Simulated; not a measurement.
# H on a two-dimensional sheet of AlPH₂ of the chair type: a probe moved over the surface at fixed height

Method: DFT PBE+D3(BJ), scalar-relativistic, plane waves, PAW.

## (1) Starting point

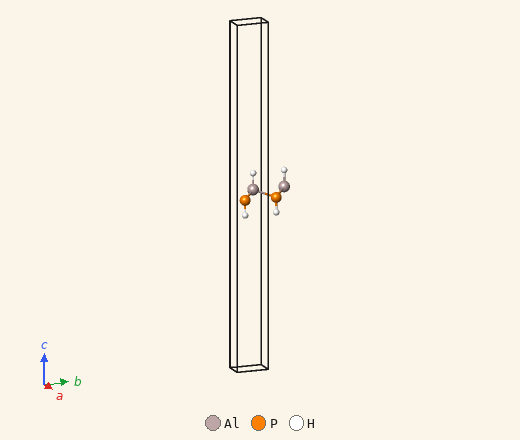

Start, viewed slightly off an axis; aluminium light grey, phosphorus orange, hydrogen white. 1×2×1 cells are drawn. Atoms on the faces are drawn again on the opposite ones.

As a file:

```xyz
4
Lattice="3.7232 0.0000 0.0000 -1.8616 3.2244 0.0000 0.0000 0.0000 32.0000" Properties=species:S:1:pos:R:3 pbc="T T T"
Al    0.0000    2.1496   16.3800
P     1.8616    1.0748   15.6200
H     0.0000    2.1496   17.9000
H     1.8616    1.0748   14.2400
```

## (6) The grid

Atoms count from 1 in the order of the input.

H is moved over the surface cell at a fixed height above a rigid substrate; the origin of the map has the adsorbate above H3; the height is held at 2.50 Å.

The axes are (1) position of H5 along the first surface vector, from above H3: 6 values from 0.000 to 0.833, periodic; (2) position of H5 along the second surface vector, from above H3: 6 values from 0.000 to 0.833, periodic.

Nothing else is relaxed. Points are written as (first, second).

The two vectors of the plane (Å): (3.906, 0.000, 0.000); (-1.953, 3.383, 0.000).

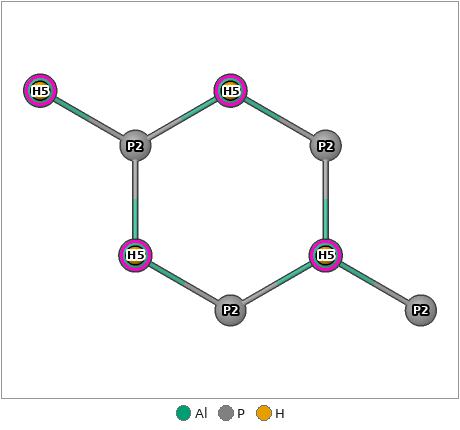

The geometry at (0/6, 0/6) of the map's two axes. Rings mark the moved atoms.

(The set-up runs are not shown.)

## (7) Point (0/6, 0/6) of the map's two axes

Input file input.yaml:

```yaml
crystal:
  lattice:
    - [3.9064435105, 0.0, 0.0]
    - [-1.9532217553, 3.3830793186, 0.0]
    - [0.0, 0.0, 21.1001168416]
  atoms:
    - { symbol: Al, position: [0.3333333333, 0.6666666667, 0.2945180952] }
    - { symbol: P, position: [0.6666666667, 0.3333333333, 0.256988877] }
    - { symbol: H, position: [0.3333333333, 0.6666666667, 0.3696717369] }
    - { symbol: H, position: [0.6666666667, 0.3333333333, 0.18957241] }
    - { symbol: H, position: [0.3333333333, 0.6666666667, 0.4881544931], spin: 1.0 }
basis:
  ecutwfc: 420
kpoints:
  mp_grid: { grid: [9, 9, 1] }
hamiltonian:
  xc: pbe
  dispersion: d3bj
scf:
  occupations: { method: gaussian, width: 0.05 }
output:
  forces: true
  eigenvalues: true
  populations: true
  write_density: true
  write_potential: true
  elf: true
  volumetric_format: npy
magnetization:
  spin_polarized: true
efield:
  axis: 3
  dipole_correction: true
  ramp_width: 0.04
```

Launch:

```sh
$ dft run input.yaml --threads 1 --pin off --max-ram 3072MiB --backend cpu --events-out ev --progress --plain --runs-dir out
```

Q: Estimate wall time and peak memory on 1 thread of Arm Neoverse V2, shared host.

About 16 s, with a peak of 0.44 GiB.
